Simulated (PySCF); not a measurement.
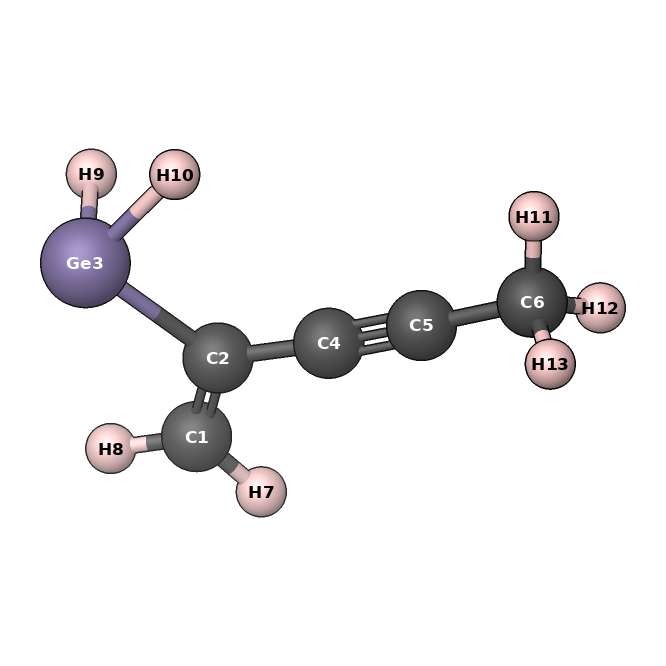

Atoms carry their numbers in the input. Charge −1, singlet. Computed geometry: GFN2-xTB optimisation. No frequency run is at hand to confirm it as a minimum.

Which atoms are bonded, and how long are the bonds?

| bond | length (Å) |
| --- | --- |
| C1–C2 | 1.332 |
| C1–H7 | 1.091 |
| C1–H8 | 1.083 |
| C2–Ge3 | 2.065 |
| C2–C4 | 1.399 |
| Ge3–H9 | 1.678 |
| Ge3–H10 | 1.670 |
| C4–C5 | 1.208 |
| C5–C6 | 1.454 |
| C6–H11 | 1.094 |
| C6–H12 | 1.095 |
| C6–H13 | 1.094 |

Run time: the TDDFT CAM-B3LYP/def2-SVPD run behind this (13 atoms in its input) needed 40 s of wall time on one thread (processor not recorded).
